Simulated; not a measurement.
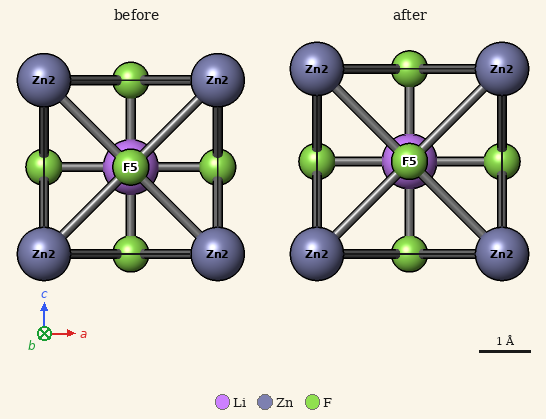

The structure of solid LiZnF$_{3}$ (a generated structure, set up in Pm-3m) (coarse preliminary run) before (left) and after (right) a relaxation, at one scale.

A ball-and-stick model of the cell of the calculation, seen along the b axis.

Level of theory: DFT PBE, scalar-relativistic, plane waves, PAW. Settings: plane-wave cutoff 420 eV; k-point mesh 6 × 6 × 6; occupations gaussian; smearing width 0.1 eV; no spin polarisation; cell and atoms relaxed; force threshold 0.05 eV/Å; at most 80 steps.

Q: What changed between the two?

A: No atom moves by more than 0.005 Å relative to the cell. The volume changes by +20.9 %, with a = b = c 3.411 → 3.634 Å (+6.5 %). Among the contacts that change: F–Zn 2.412 → 2.570 Å, F–Li 1.706 → 1.817 Å. The space group stays Pm-3m (No. 221). The energy falls by 114 meV per atom in 5 accepted moves (7 points after the start). All forces vanish by symmetry, so only the cell relaxes. Pressure: 25.90 GPa at the start and 0.14 GPa at the end. The SCF was repeated twice at an unchanged geometry on a basis and grid sized afresh for the cell, which shifted the energy by 19.7 meV per atom at most. The run took roughly 8 core-seconds on a shared host.
